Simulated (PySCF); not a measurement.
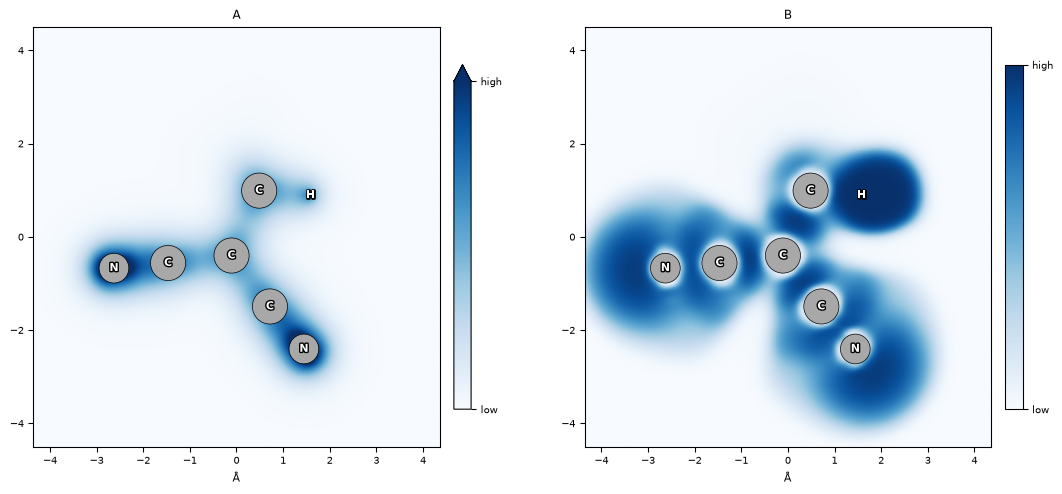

C$_{6}$H$_{7}$N$_{2}$ (SMILES CC(C)[C-](C#N)C#N) (charge −1): 2 fields on the plane of atoms C5, C4 and C7, with unlabelled colour scales. Grey discs cover the atomic cores.

Geometry: GFN2-xTB.

Method: PBE0/pcSseg-1, SCF density, gas phase, non-relativistic (PySCF).

```xyz
15

C    -0.9989   -0.7357    1.0115
C    -0.1390   -0.4676   -0.2308
C    -0.9412    0.3540   -1.2485
C     1.1455    0.2391    0.1431
C     1.0956    1.4735    0.7357
N     1.0273    2.5240    1.2376
C     2.3507   -0.3566   -0.1115
N     3.3626   -0.8895   -0.3415
H    -0.4503   -1.3518    1.7232
H    -1.2445    0.2078    1.4977
H    -1.9279   -1.2487    0.7511
H     0.1223   -1.4325   -0.6900
H    -1.1858    1.3268   -0.8236
H    -1.8694   -0.1516   -1.5261
H    -0.3513    0.5168   -2.1498
```

Question: The panels show electron density and electron localisation function in some order. Assign them.

Answer: Panel A: electron density. Panel B: electron localisation function. From the grid: C–N (1.17 Å): ρ at the midpoint is about 3.4 e/Å³; the ELF peaks at about 0.85 between the atoms: a multiple bond. C–C (1.37 Å): ρ at the midpoint is about 2 e/Å³; the ELF peaks at about 0.95 between the atoms; localised, covalent bonding.

The PBE0/pcSseg-1 NMR shielding run behind this (15 atoms in its input) took 51 s on one thread (processor not recorded).
